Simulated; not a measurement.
**LuBH6 (built on the sites of a database entry of LaAlH6): a soft mode frozen in**

Aim: this structure of LuBH6 (built on the sites of a database entry of LaAlH6) is to be tested for unstable modes, and one is followed downhill.

Main program and level: unnamed code; DFT PBEsol, scalar-relativistic, plane waves, PAW.

The structure was built from a prototype and need not be the compound's stable phase.

### 1. Set-up

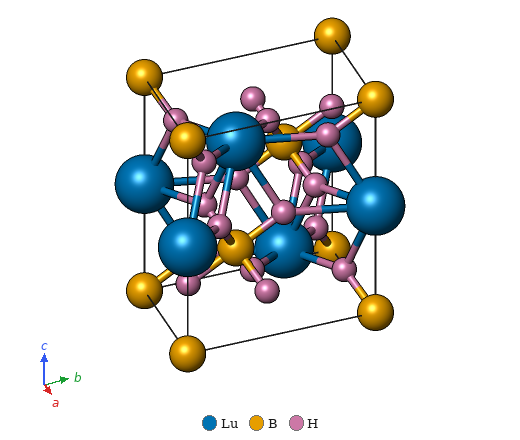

Start, viewed slightly off an axis; lutetium blue, boron orange, hydrogen pink. This picture shows the conventional cell, with its axes. Bonds to atoms that aren't drawn are left out. Some periodic images of atoms are drawn too.

### 2. Response at finite wavevector

The cell comes from relaxations at this level that are not shown. Stability and thermal properties need the whole zone. Linear response on a 2×2×2 q mesh gives force constants as far as a supercell of that size would.

input.yaml

```yaml
crystal:
  lattice:
    - [2.9086897087, 1.6793343249, 1.7438125415]
    - [-2.9086897087, 1.6793343249, 1.7438125415]
    - [0.0, -3.358664034, 1.7438169867]
  atoms:
    - { symbol: Lu, position: [0.5, 0.5, 0.5] }
    - { symbol: B, position: [0.0, 0.0, 0.0] }
    - { symbol: H, position: [0.9288845314, 0.2703625164, 0.2703625164] }
    - { symbol: H, position: [0.2703625164, 0.9288845314, 0.2703625164] }
    - { symbol: H, position: [0.2703625164, 0.2703625164, 0.9288845314] }
    - { symbol: H, position: [0.0711154686, 0.7296374836, 0.7296374836] }
    - { symbol: H, position: [0.7296374836, 0.0711154686, 0.7296374836] }
    - { symbol: H, position: [0.7296374836, 0.7296374836, 0.0711154686] }
kpoints:
  mp_grid: { grid: [10, 10, 10] }
hamiltonian:
  xc: pbesol
scf:
  occupations: { method: methfessel_paxton, width: 0.15 }
output:
  eigenvalues: true
phonons:
  method: dfpt
  qmesh: [2, 2, 2]
  temperatures: { t_max: 1000, t_step: 50 }
  qpath:
    path:
      - [[0.0, 0.0, 0.0], [0.5, 0.0, 0.0], [0.5, -0.5, 0.5], [0.34637803, -0.65362197, 0.34637803]]
      - [[0.34637803, 0.34637803, 0.34637803], [0.0, 0.0, 0.0], [0.5, -0.5, 0.0]]
    npoints: 10
```

Command:

```console
dft run input.yaml --threads 8 --pin off --max-ram 14336MiB --backend cpu --events-out ev --progress --plain --runs-dir out
```

Numbers of over 12 decimals in the logs are rounded to 6 here.

The log of the run:

```text
Warning: phonons: the dynamical matrix that this run interpolates holds no multipole term above the dipole-dipole one, and a site of this crystal is no centre of inversion, so its interpolated transverse optical and acoustic branches and sound speeds can stay off near Gamma, and the density of states and the thermodynamics with them. What a run solves at a wave vector of phonons.qpoints, Gamma apart, where the deck admits one, is free of this, and under fd what a larger phonons.supercell samples
Engine: dft, aarch64-unknown-linux-gnu
Pseudopotentials: kind: paw
Pseudopotential: Lu, paw, valence charge 25, recommended cutoff 420 eV (normal), Lu.paw
Pseudopotential: B, paw, valence charge 3, recommended cutoff 420 eV (normal), B.paw
Pseudopotential: H, paw, valence charge 1, recommended cutoff 420 eV (normal), H.paw
Functional definition: PBEsol
  exchange = pbesol_x
  correlation = pbesol_c
Crystal: 8 atoms, lattice volume = 51.108 Å³
Basis set: ecut = 420 eV, 983 PW (Γ), exchange–correlation on 54×54×54 points (8 copies of the dense FFT grid, shifted against one another)
Bands: 25, of which v1, the nominal top of the filled ones, is band 17 counted from 1 (16 counted from 0)
Symmetry: 12 space group operations
k-points: 116 of 1000
Non-local potential: Lu, projectors of the file, l = 0: 3, l = 1: 2, l = 2: 2, l = 3: 3
Non-local potential: B, projectors of the file, l = 0: 2, l = 1: 2, l = 2: 1
Non-local potential: H, projectors of the file, l = 0: 2, l = 1: 1
PAW form: soft (Blöchl's): semilocal exchange-correlation on the pseudo side does not see the compensation charge
PAW frozen core: Lu, regenerated for the run's functional, and the local potential with it (the file was generated under x = pbe(κ = 0.804, μ = 0.219515), c = pbe(β = 0.066725))
PAW frozen core: B, regenerated for the run's functional, and the local potential with it (the file was generated under x = pbe(κ = 0.804, μ = 0.219515), c = pbe(β = 0.066725))
PAW one-centre angular grid: Lu, 590 points (default); XC on 64 Gauss nodes
PAW one-centre angular grid: B, 110 points (default); XC on 64 Gauss nodes
PAW one-centre angular grid: H, 110 points (default); XC on 64 Gauss nodes
Initial density: superposition of atomic densities (neutral atoms: chi_scale 0, normalization atom), corrected by the library's trained network
Initial wavefunctions: pseudopotential atomic-orbital guess
Functional: x = pbesol(κ = 0.804, μ = 0.123457), c = pbesol(β = 0.046)
SCF iter   1: F=—  HF=-14858.753332 eV  |F-HF|=—  |Δ(HF+E_count)|=         —  Δρ=6.83e-3  dr2=3.33e-2  ethr=1.77e-3  ⟨swp⟩=5.7  Hψ=15598  notcnv=0  defer=1
preconditioner: auto → none  [insulator: Δε(μ)=0.129 eV  Ē_g=14.616 eV  σ=0.150 eV  W_gap=0.51  n_scr=12 (ndim 8)  ℏωp=29.4 eV  f_vac=0.000  D(μ)=0.23/eV (n_scr^D=0)  ε∞_Penn≈5.0]
SCF iter   2: F=—  HF=-14858.744222 eV  |F-HF|=—  |Δ(HF+E_count)|=   9.11e-3  S|Δr|=    0.00e0  Δρ=2.61e-3  dr2=4.51e-3  ethr=9.79e-5  ⟨swp⟩=2.4  Hψ=6141  notcnv=0  defer=102
SCF iter   3: F=—  HF=-14858.742887 eV  |F-HF|=—  |Δ(HF+E_count)|=   1.34e-3  S|Δr|=    0.00e0  Δρ=1.62e-3  dr2=6.05e-4  ethr=1.33e-5  ⟨swp⟩=2.8  Hψ=5591  notcnv=0  defer=102
SCF iter   4: F=—  HF=-14858.742804 eV  |F-HF|=—  |Δ(HF+E_count)|=   8.30e-5  S|Δr|=    0.00e0  Δρ=5.61e-4  dr2=9.93e-5  ethr=1.78e-6  ⟨swp⟩=2.7  Hψ=5768  notcnv=0  defer=102
SCF iter   5: F=—  HF=-14858.742772 eV  |F-HF|=—  |Δ(HF+E_count)|=   3.26e-5  S|Δr|=    0.00e0  Δρ=1.44e-4  dr2=4.19e-6  ethr=2.92e-7  ⟨swp⟩=2.1  Hψ=4687  notcnv=0  defer=102
SCF iter   6: F=—  HF=-14858.742776 eV  |F-HF|=—  |Δ(HF+E_count)|=   4.03e-6  S|Δr|=    0.00e0  Δρ=2.49e-5  dr2=1.11e-7  ethr=1.23e-8  ⟨swp⟩=2.1  Hψ=4659  notcnv=0  defer=102
SCF iter   7: F=—  HF=-14858.742776 eV  |F-HF|=—  |Δ(HF+E_count)|=   4.44e-7  S|Δr|=    0.00e0  Δρ=3.67e-6  dr2=2.44e-9  ethr=3.28e-10  ⟨swp⟩=2.2  Hψ=4637  notcnv=0  defer=102
SCF iter   8: F=—  HF=-14858.742776 eV  |F-HF|=—  |Δ(HF+E_count)|=   1.07e-9  S|Δr|=    0.00e0  Δρ=8.55e-7  dr2=9.86e-11  ethr=7.17e-12  ⟨swp⟩=2.2  Hψ=4693  notcnv=0  defer=102
SCF iter   9: F=-14858.742776 eV  HF=-14858.742776 eV  |F-HF|=0.00e0  |Δ(HF+E_count)|=  5.46e-11  S|Δr|=    0.00e0  Δρ=4.30e-8  dr2=3.20e-13  ethr=1.00e-12  ⟨swp⟩=14.0  Hψ=21501  notcnv=0
SCF 1 converged in 9 iterations: F = -14858.742776 eV  dr2 = 3.20e-13
  greatest PAW one-centre occupation: 0.998 electrons in one spin orbital (limit 2), on the Lu atom at site 0 (counted from 0), in its partial waves of l = 0
Initial density: read from a saved state, or passed on in memory by an earlier SCF of this step, an earlier step, the calling program or the single point that the run made first
iter 1 solved again at ethr=3.24e-8 eV; its pass at ethr=3.10e-3 eV (dr2=1.10e-5 eV) is discarded
SCF iter   1: F=—  HF=-14858.742776 eV  |F-HF|=—  |Δ(HF+E_count)|=         —  Δρ=7.21e-7  dr2=1.29e-10  ethr=3.24e-8  ⟨swp⟩=5.0  Hψ=26967  notcnv=0
eigensolver tolerance schedule: the retry pair's looser diagonalisation over-reported the residual by 85085.01 of it (diagonalisation noise at 7.95 of the residual, at the tolerance the schedule requests for it); recorded, not acted on — ethr = c·dr2/N_el stays at c = 1.0e-1
preconditioner: auto → Kerker (q_TF=auto, 2.549 Å⁻¹)  [metal: Δε(μ)=0.024 eV  Ē_g=14.564 eV  σ=0.150 eV  W_gap=0.13  n_scr=12 (ndim 8)  ℏωp=29.4 eV  f_vac=0.000  D(μ)=0.23/eV (n_scr^D=0)]
SCF iter   2: F=—  HF=-14858.742776 eV  |F-HF|=—  |Δ(HF+E_count)|=   3.34e-9  S|Δr|=    0.00e0  Δρ=3.80e-7  dr2=3.85e-11  ethr=1.00e-12  ⟨swp⟩=4.7  Hψ=9374  notcnv=0
SCF iter   3: F=—  HF=-14858.742776 eV  |F-HF|=—  |Δ(HF+E_count)|=  2.00e-11  S|Δr|=    0.00e0  Δρ=2.21e-7  dr2=1.01e-11  ethr=1.00e-12  ⟨swp⟩=2.0  Hψ=3567  notcnv=0
SCF iter   4: F=-14858.742776 eV  HF=-14858.742776 eV  |F-HF|=5.46e-12  |Δ(HF+E_count)|=  1.82e-12  S|Δr|=    0.00e0  Δρ=1.66e-7  dr2=5.82e-12  ethr=1.00e-12  ⟨swp⟩=5.9  Hψ=11677  notcnv=0
SCF 2 converged in 4 iterations: F = -14858.742776 eV  dr2 = 5.82e-12
phonons: the bands overlap, so this run is a metal and interpolates without the dipole-dipole term. If the crystal is really an insulator or semiconductor, its LO-TO splitting is missing
NSCF: frozen V_eff on 116 k-points
WARN: eigensolver did not converge in 29 slots of this pass, the one above among them; of largest residual over every band (k=111): 1 band(s) unlocked (lowest unlocked band 24, counted from 0; max residual 1.10e-1 eV among the unlocked bands, 1.10e-1 eV over every band); of lowest unlocked band (k=1): band 24
NSCF: frozen V_eff on 504 k-points
DFPT response loops at q = (0, 0, 0) (fractional): preconditioner auto → Kerker (q_TF=auto, 2.549 Å⁻¹) (partly filled bands, converged f_vac=0.000); β = 1.00, the filter's whole step (`scf.mixing.beta` (0.50) is not read by the response loops under this deck's `scf.mixing.preconditioner`; to damp them name `kerker` or `kerker_dos`, under which they read `scf.mixing.beta`, and type it under 1.00, their step now; both keys bind the ground state too); Broyden in place of MSR1
NSCF: frozen V_eff on 1008 k-points
DFPT response loops at q = (0, 0, -0.5) (fractional): mixed as the last ones told, above
NSCF: frozen V_eff on 1008 k-points
DFPT response loops at q = (0, -0.5, -0.5) (fractional): mixed as the last ones told, above
NSCF: frozen V_eff on 1008 k-points
DFPT response loops at q = (-0.5, -0.5, -0.5) (fractional): mixed as the last ones told, above
SCF converged after 9 iterations
Stability not checked: this state was not tested for a lower state beside it, because cold or Methfessel-Paxton smearing, or corrected tetrahedra, fill the levels in a way that the test cannot read (fill_not_monotonic; see scf.lower_state_search)
Free energy (F): -14858.742776 eV
Harris-Foulkes:  -14858.742776 eV  (|F-HF|=0.00e0)
Internal energy: -14858.742798 eV  (E = F + TS)
E sigma→0 (E₀):  -14858.742782 eV
Entropy (-TS):   0.000022 eV (0.003 meV/atom)
Fermi energy:    9.971526 eV
Step filling:    the computed levels leave a gap of 0.0239 eV = 0.2 smearing widths at the electron count; against every level under it full and every level over it empty, smearing changes F+E_penalty+E_count by -0.121 meV and its σ→0 estimate by -0.126 meV
--- Per-component energies (eV) ---
  E_band       = -66.799793
  E_kinetic    = 553.966343
  E_local      = -7480.313625  (includes V_loc(G=0)·N_el)
  E_nonlocal   = 600.131060
  E_hartree    = 3142.098284
  E_xc         = -304.447713
  E_vxc        = -368.733966  (∫ρ·V_xc dr)
  E_paw        = -7332.987698  (= ΣΔE_a)
  E_vpaw       = 343.960958  (= ΣTr[D̂ρ^β])
  E_aug_tail   = -0.007174  (compensation charges beyond the density's cutoff)
  E_ewald      = -4038.389155
  E_core_change = 1.206879  (= ΣΔE_core)
  E_smearing   = 0.000022  (= −TS)
  E_closure    = -0.000000  (closes the sum)
  Σ components = -14858.742776   (vs F -14858.742776, Δ=0.00e0)
--- Band table (eV; the first three rows and the last of 116) ---
  k-point 0: bands = [... 13 lower, 5.9283, 5.9283, 6.6804, 6.6804, 9.4880, 13.0288, 13.0288, 15.3088, ... 4 higher]
  k-point 1: bands = [... 13 lower, 5.7086, 5.7500, 7.0576, 7.1686, 9.7689, 12.9698, 13.1970, 15.5215, ... 4 higher]
  k-point 2: bands = [... 13 lower, 5.4380, 5.5573, 7.7947, 7.8776, 10.4264, 12.8520, 13.6612, 15.4406, ... 4 higher]
  k-point 115: bands = [... 13 lower, 5.2750, 5.3255, 6.6535, 6.6535, 13.7723, 14.2020, 14.2020, 15.0963, ... 4 higher]
--- Phonons (Γ-DFPT): 6 representative perturbations + reference (Σ response iterations 21) ---
  ASR residual: 1.490e-5 → 0.000e0 eV/Å²; symmetrization residual: 1.480e-6 eV/Å²
  ASR residual per site (eV/Å²): 1.21e-5 1.49e-5 9.61e-6 9.61e-6 9.74e-6 9.61e-6 9.61e-6 9.74e-6
  Γ frequencies (cm⁻¹): -56.33 0.00 0.00 0.00 219.25 219.25 440.55 607.57 617.82 617.82 837.70 872.75 872.75 1178.23 1178.23 1193.16 1193.16 1209.59 1209.59 1348.04 1348.04 1381.37 1456.60 1827.43
--- Phonons (arbitrary-q DFPT): 4 irreducible q on the 2×2×2 mesh ---
  q = [0.0000, 0.0000, 0.0000] (star 1, of the zone-centre solve; hermiticity 1.22e-7, symmetrization 6.11e-8): -56.33 -0.00 0.00 0.00 219.25 219.25 440.55 607.57 617.82 617.82 837.70 872.75 872.75 1178.23 1178.23 1193.16 1193.16 1209.59 1209.59 1348.04 1348.04 1381.37 1456.60 1827.43
  q = [0.0000, 0.0000, -0.5000] (star 3, 12 solved perturbations in 4050 linear systems a pass and spin channel, the states on 504 of 1000 k-point pairs; hermiticity 3.74e-8, symmetrization 3.99e-13): 59.81 83.37 146.53 299.68 300.77 367.96 496.35 694.51 702.26 757.15 823.07 850.42 976.94 1080.68 1108.80 1163.19 1194.53 1260.90 1277.88 1299.37 1364.99 1431.21 1557.41 1776.81
  q = [0.0000, -0.5000, -0.5000] (star 3, 9 solved perturbations on 504 of 1000 k-point pairs; hermiticity 8.42e-8, symmetrization 3.34e-8): 15.15 80.78 85.54 292.59 399.15 464.82 503.57 676.13 723.20 790.23 849.89 870.82 929.92 1093.52 1174.40 1200.30 1214.39 1233.11 1258.66 1351.21 1365.40 1434.99 1503.23 1786.72
  q = [-0.5000, -0.5000, -0.5000] (star 1, 6 solved perturbations in 2136 linear systems a pass and spin channel, the states on 504 of 1000 k-point pairs; hermiticity 8.45e-8, symmetrization 4.22e-8): 93.84 93.84 145.67 387.37 387.37 510.93 576.54 650.80 650.80 765.35 837.41 837.41 872.54 1148.38 1148.38 1245.88 1245.88 1269.80 1269.80 1298.40 1363.39 1363.39 1553.26 1790.76
  sum rule: each row above includes the acoustic sum rule's correction from the zone centre's row sums; it moved no ω² by more than (1.62 cm⁻¹)²
  mesh force constants: q→R imaginary residual 3.90e-17; ASR residual 1.490e-5 → 0.000e0 eV/Å²; symmetrization residual 7.994e-15 eV/Å²
  interpolated dispersion: 52 rows × 24 modes
  density of states and harmonic sums: on the 18×18×18 q-mesh, interpolated from the force constants of a 2×2×2 supercell (no non-analytic term)
  largest difference from the sums on the solved wave vectors: F 4.76e-2 eV, S 8.95e-5 and C_V 4.18e-5 eV/K
  zero-point energy: 1.309858 eV/cell   skipped modes (ω ≤ 0): 14, of them read as no rigid motion or as one in doubt: 11 (1.355e-2 modes/cell left out, lowest -56.33 cm⁻¹)   left out of the sums: 5.86e-4 of the cell's modes: C_V's classical limit lies that fraction below 3 k_B per atom; for a crystal, a wire or a layer, F and S can be off by more, and a phonons.interpolated_qmesh denser along its periods is the remedy for the sampling
```

Run time: 4.5 min. Hardware: 8 threads of Arm Neoverse V1, shared host; peak memory 1.8 GiB.

This step gave:

| Item | Value |
| --- | --- |
| volume per atom | 6.388 Å³ |
| gap on the k-mesh | 0 eV |
| sum-rule residual before enforcement | 1.49e-5 eV/Å² |
| lowest frequency on the path | -56.33 cm⁻¹ |
| point group | -3m |
| highest frequency on the path or at a solved wavevector | 1840 cm⁻¹ |
| highest optical mode at the zone centre (no LO-TO term) | 1827 cm⁻¹ |
| lowest optical zone-centre mode | -56.33 cm⁻¹ |
| lowest mode on the q mesh (acoustic modes at Γ apart) | -56.33 cm⁻¹ |

Frequencies (cm⁻¹) solved at each irreducible wavevector; negative means imaginary. Frequencies by wavevector, by row:

| q in reciprocal lattice units | star | mode 1 | mode 2 | mode 3 | mode 4 | mode 22 | mode 23 | mode 24 |
| --- | --- | --- | --- | --- | --- | --- | --- | --- |
| 0 0 0 | 1 | -56.3 | 0 | 0 | 0 | 1381 | 1457 | 1827 |
| 0 0 -0.5 | 3 | 59.8 | 83.4 | 146.5 | 299.7 | 1431 | 1557 | 1777 |
| 0 -0.5 -0.5 | 3 | 15.2 | 80.8 | 85.5 | 292.6 | 1435 | 1503 | 1787 |
| -0.5 -0.5 -0.5 | 1 | 93.8 | 93.8 | 145.7 | 387.4 | 1363 | 1553 | 1791 |

Interpolated from a 2×2×2 q mesh, rough between the solved points. The phonon branches at the labelled points (cm⁻¹):

| point | branch 1 | branch 2 | branch 3 | branch 4 | branch 21 | branch 22 | branch 23 | branch 24 |
| --- | --- | --- | --- | --- | --- | --- | --- | --- |
| Γ | -56 | 0 | 0 | 0 | 1348 | 1381 | 1457 | 1827 |
| L | 60 | 83 | 146 | 300 | 1365 | 1431 | 1557 | 1777 |
| T | 94 | 94 | 146 | 387 | 1363 | 1363 | 1553 | 1791 |
| P0 | 73 | 88 | 88 | 339 | 1388 | 1388 | 1532 | 1839 |
| jump to P2 | 73 | 88 | 88 | 339 | 1388 | 1388 | 1532 | 1839 |
| Γ | -56 | 0 | 0 | 0 | 1348 | 1381 | 1457 | 1827 |
| F | 15 | 81 | 86 | 293 | 1365 | 1435 | 1503 | 1787 |

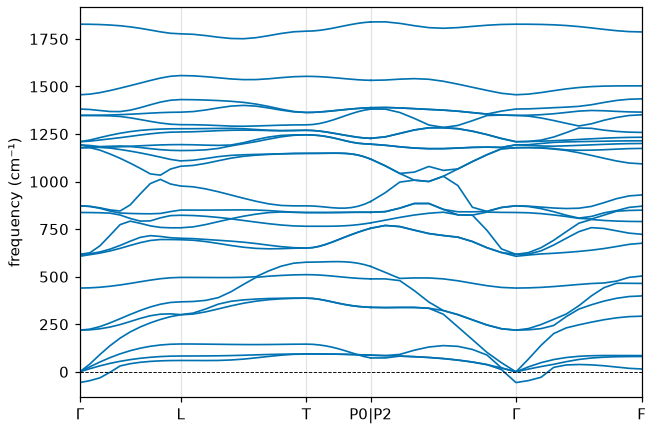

Phonon branches along the path.

Symmetry leaves 4 wavevectors to solve. The lowest mode among them, the acoustic zeros apart, lies at Γ and is imaginary, 56.3i cm⁻¹, so the energy falls along it.

(Continued in part 2 of 2.)

[Logs are printed without paths, hosts, clocks, repeated set-up lines and the standing remarks that a program may print on its own settings, such as how far it seeks lower states.]

[Hosts, paths, dates, database ids (printed as entryN), source tags and the programs' standing remarks are cut or masked in the printed files.]
